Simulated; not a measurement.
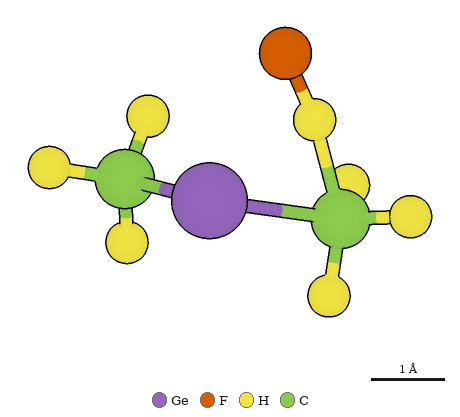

This is the input geometry for a constrained relaxation of C2H7FGe. Style: ball-and-stick. Shown from a free direction.

The reaction that was planned forms F2–H3 and breaks Ge1–F2, Ge1–H3 (atoms numbered from 1 in input order).

All numbers below come from an electronic-structure code, RKS PBE0-D4/def2-SVP.

The input:
```yaml
crystal:
  periodic: [false, false, false]
  atoms:
    - {symbol: Ge, position_ang: [-1.071800, -0.260500, 0.854700]}
    - {symbol: F, position_ang: [-0.118800, -2.081100, -0.183400]}
    - {symbol: H, position_ang: [-0.273500, -1.139300, -0.735300]}
    - {symbol: C, position_ang: [0.755400, 0.417400, 1.447000]}
    - {symbol: C, position_ang: [-0.665300, 0.188800, -1.247000]}
    - {symbol: H, position_ang: [0.866700, 0.328500, 2.526700]}
    - {symbol: H, position_ang: [0.871200, 1.469800, 1.190300]}
    - {symbol: H, position_ang: [1.567600, -0.137100, 0.982400]}
    - {symbol: H, position_ang: [-0.944600, 1.245200, -1.191700]}
    - {symbol: H, position_ang: [0.353400, 0.206500, -1.650100]}
    - {symbol: H, position_ang: [-1.340400, -0.238200, -1.993500]}
basis:
  gaussian: {orbitals: def2-SVP}
hamiltonian: {xc: pbe0, dispersion: d4}
relax: {f_tol: 0.04, max_steps: 150, escape_saddle: false, constraints: [{distance: [1, 2]}, {distance: [0, 1]}, {distance: [0, 2]}]}
```

Run as
```bash
dft run in.yaml --threads 8 --pin off --events-out ev --progress --plain --max-ram 19148MiB
```

Predict the outcome.

The atom that moves furthest after the best rigid fit is H9 (0.29 Å). Largest moves by element: H 0.29 Å, F 0.14 Å, Ge 0.08 Å, C 0.06 Å. Among the contacts that change: H3–C5 1.476 → 1.546 Å, Ge1–C5 2.187 → 2.122 Å, Ge1–C4 2.037 → 1.994 Å, C4–H7 1.089 → 1.106 Å. Bond angles that change, for instance: Ge1–C5–H10 122.0° → 126.8°, Ge1–C5–H11 117.5° → 113.1°, H9–C5–H11 104.7° → 108.2°. The energy falls by 0.078 eV in 10 geometry steps. The largest force component left free by the constraints goes from 0.74 to 0.034 eV/Å.

History of the run:

```tsv
step	E − E(0), eV	largest force component, eV/Å
0	0.0000	0.7435
1	-0.0559	0.2348
2	-0.0660	0.1095
3	-0.0700	0.0515
4	-0.0731	0.0866
5	-0.0751	0.1307
6	-0.0764	0.0565
7	-0.0773	0.0279
8	-0.0776	0.0415
9	-0.0778	0.0549
10	-0.0782	0.0335
```

Final geometry:

```xyz
11

Ge   -1.0699   -0.2138    0.7843
F    -0.0390   -2.0858   -0.0719
H    -0.1833   -1.1901   -0.6984
C     0.7049    0.4340    1.4214
C    -0.6625    0.1676   -1.2627
H     0.8510    0.1673    2.4801
H     0.7265    1.5372    1.3504
H     1.5428    0.0295    0.8326
H    -0.6614    1.2627   -1.1154
H     0.2918   -0.0202   -1.7956
H    -1.5010   -0.0884   -1.9248
```

The end point in the same view:

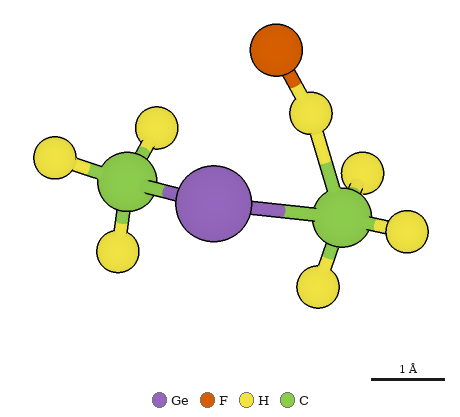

Run time: the PBE0-D4/def2-SVP run behind this (11 atoms in its input) took 12 s on 8 threads of Arm Neoverse V1. The host was shared, so the time is rough. The program was a development build.
